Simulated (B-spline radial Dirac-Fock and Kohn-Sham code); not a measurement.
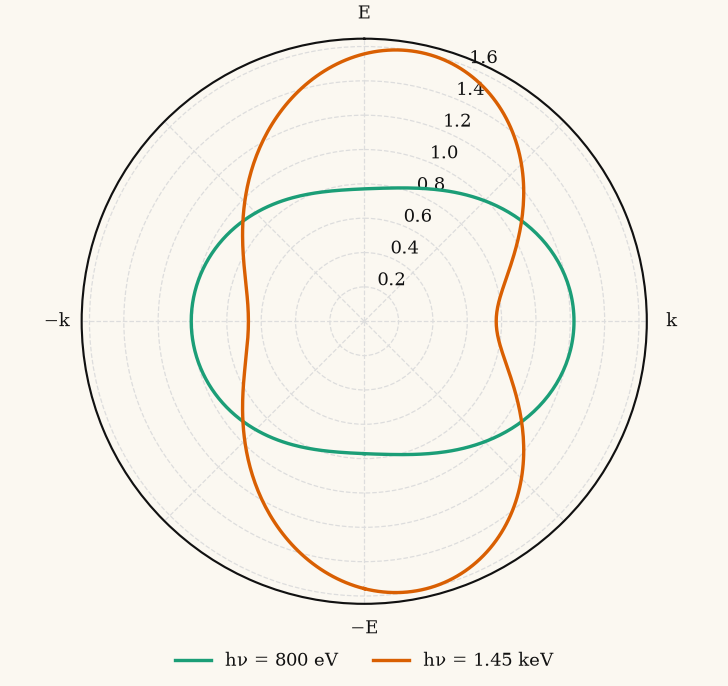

Fig. 1. Angular distribution of photoelectrons from O3 (5p3/2) in the plane of the polarisation E (up) and the photon direction k (right), relative to an isotropic one. It refers to the copernicium atom. Level of theory: a Dirac–Hartree–Slater potential; 1 + βP₂(cos θ) + (δ + γ cos²θ) sin θ cos φ with E1 and E1–E2 terms; calculated with a B-spline radial code.

At 800 eV, β = −0.229, γ = −0.074 and δ = 0.107. At 1.45 keV, β = 0.557, γ = 0.345 and δ = 0.047. At 1.45 keV the emission 45° forward of E is 1.3 times that 45° backward, and the lobe peaks 12° from E towards k.
